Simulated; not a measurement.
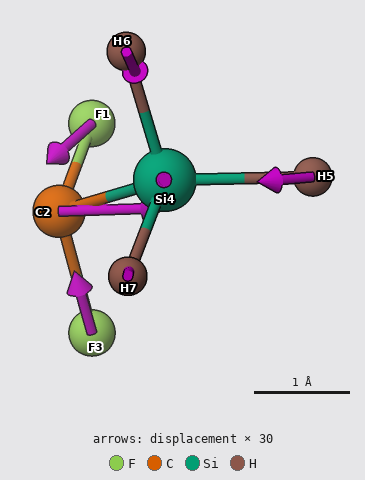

This is a relaxation of CH3F2Si (charge −1). The starting structure is drawn; purple arrows show the displacements, 30 times their true length. The two geometries are superimposed by the best rigid fit.

Style: ball-and-stick. Shown from a free direction.



Method: RKS PBE0-D4/def2-TZVPD.

Input
```yaml
crystal:
  periodic: [false, false, false]
  atoms:
    - {symbol: F, position_ang: [-1.221261, -1.605194, 1.395723]}
    - {symbol: C, position_ang: [-0.020467, -1.128793, 0.736209]}
    - {symbol: F, position_ang: [0.255410, -2.201415, -0.200696]}
    - {symbol: Si, position_ang: [-0.414441, 0.475904, -0.224599]}
    - {symbol: H, position_ang: [-1.504808, 0.730789, -1.311319]}
    - {symbol: H, position_ang: [-0.706280, 1.543051, 0.813326]}
    - {symbol: H, position_ang: [0.868485, 0.904711, -0.910683]}
basis:
  gaussian: {orbitals: def2-TZVPD}
total_charge: -1
hamiltonian: {xc: pbe0, dispersion: d4}
relax: {f_tol: 0.005, max_steps: 200}
```

Launched with:
```bash
dft run in.yaml --threads 2 --pin off --events-out ev --progress --plain --max-ram 4352MiB
```

### What did the optimiser do to the structure, and how much energy did it gain?

After 6 geometry steps the energy has fallen by 0.033 eV. Largest force component: 0.52 eV/Å at the start, 0.0011 eV/Å at the end. The atom that moves furthest after the best rigid fit is C2 (0.039 Å). By element the largest moves are C 0.039 Å, F 0.029 Å, H 0.026 Å, Si 0.005 Å. Among the contacts that change: C2–Si4 1.911 → 1.876 Å, C2–F3 1.451 → 1.422 Å, Si4–H5 1.560 → 1.542 Å, Si4–H6 1.517 → 1.500 Å. The run took 29 s on 2 threads of Arm Neoverse V2, on a shared host.
